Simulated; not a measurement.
# CdOs2: one candidate structure

Where does CdOs2 go from the start given, MoSi2 (C11b) type (I4/mmm, No. 139)?

Program: an electronic-structure code. Level of theory: DFT PBE, scalar-relativistic, plane waves, PAW. These are calculated values, not measurements.

## (1) Starting point

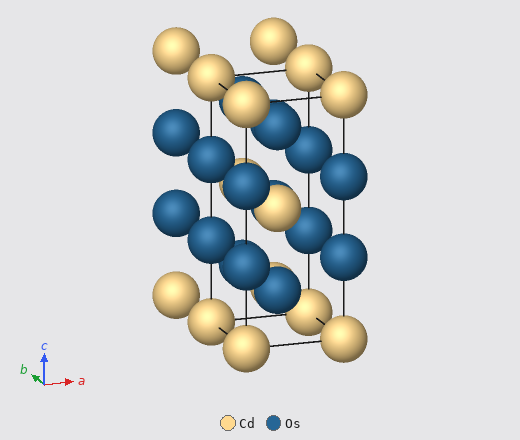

The starting structure, seen slightly off an axis (cadmium orange, osmium blue). 1×2×1 cells are drawn. Atoms on the faces are drawn again on the opposite ones. The cell drawn here is the conventional one.

As a file:

```xyz
3
Lattice="-1.7057 1.7057 4.1842 1.7057 -1.7057 4.1842 1.7057 1.7057 -4.1842" Properties=species:S:1:pos:R:3 pbc="T T T"
Cd    0.0000    0.0000    0.0000
Os    0.0000    0.0000    5.5650
Os    0.0000    0.0000    2.8034
```

## (2) A first look at the start

Contents of input.yaml:

```yaml
crystal:
  lattice:
    - [-1.7056721284, 1.7056721284, 4.18422694]
    - [1.7056721284, -1.7056721284, 4.18422694]
    - [1.7056721284, 1.7056721284, -4.18422694]
  atoms:
    - { symbol: Cd, position: [0.0, 0.0, 0.0] }
    - { symbol: Os, position: [0.665, 0.665, 0.0] }
    - { symbol: Os, position: [0.335, 0.335, 0.0] }
basis:
  ecutwfc: 420
kpoints:
  mp_grid: { grid: [8, 8, 8] }
hamiltonian:
  xc: pbe
scf:
  occupations: { method: gaussian, width: 0.1 }
  lower_state_search: "off"
output:
  forces: true
  stress: true
  eigenvalues: true
```

Started as:

```console
> dft run input.yaml --threads 1 --pin off --max-ram 2560MiB --backend cpu --events-out ev --progress --plain --runs-dir out
```

The log of the run, cut to the lines that bear on the results:

```text
Warning: RAYON_NUM_THREADS=1 ignored (pool sized by the plan → 1); use --threads N
[...]
Pseudopotentials: kind: paw
Pseudopotential: Cd, paw, valence charge 20, recommended cutoff 420 eV (normal), Cd.paw
Pseudopotential: Os, paw, valence charge 16, recommended cutoff 420 eV (normal), Os.paw
Functional definition: PBE
[...]
Crystal: 3 atoms, lattice volume = 48.693 Å³
Basis set: ecut = 420 eV, 925 PW (Γ), FFT grids on a1+a3, a2+a3, a3, exchange–correlation on 48×48×72 points (8 copies of the dense FFT grid, shifted against one another)
Bands: 32, of which v1, the nominal top of the filled ones, is band 26 counted from 1 (25 counted from 0)
Symmetry: 16 space group operations
[...]
SCF iter   6: F=-31020.769315 eV  HF=-31020.769315 eV  |F-HF|=2.76e-8  |Δ(HF+E_count)|=   2.35e-7  Δρ=9.64e-6  dr2=5.19e-8  ethr=1.92e-10  ⟨swp⟩=5.7  Hψ=7273  notcnv=0
[...]
SCF converged after 6 iterations
Free energy (F): -31020.769315 eV
[...]
E sigma→0 (E₀):  -31020.760754 eV
Entropy (-TS):   -0.017121 eV (-5.707 meV/atom)
Fermi energy:    21.191759 eV
[...]
--- Forces (eV/Å), atoms counted from 1 ---
  atom   1  Cd    -0.00000000     0.00000000    -0.00000000
  atom   2  Os    -0.00000000    -0.00000000     0.98057423
  atom   3  Os     0.00000000    -0.00000000    -0.98057423
[...]
--- Stress (GPa, compression-positive) ---
       -6.994930      -0.000000       0.000000
       -0.000000      -6.994930       0.000000
        0.000000       0.000000       3.204553
  P = ⅓ Tr σ = -3.5951 GPa (-35.951 kbar)
--- Band table (eV; the first three rows and the last of 59) ---
[...]
```

It took 3.7 s on 1 thread of Intel Xeon 6975P-C (Granite Rapids), shared host; peak memory 0.39 GiB.

Read-out: pressure -3.6 GPa, largest force 0.98 eV/Å, gap on this mesh none (metal). With stress or forces this large, a rough relaxation on a coarse mesh goes ahead of the careful one.

[end of part 1 of 3]
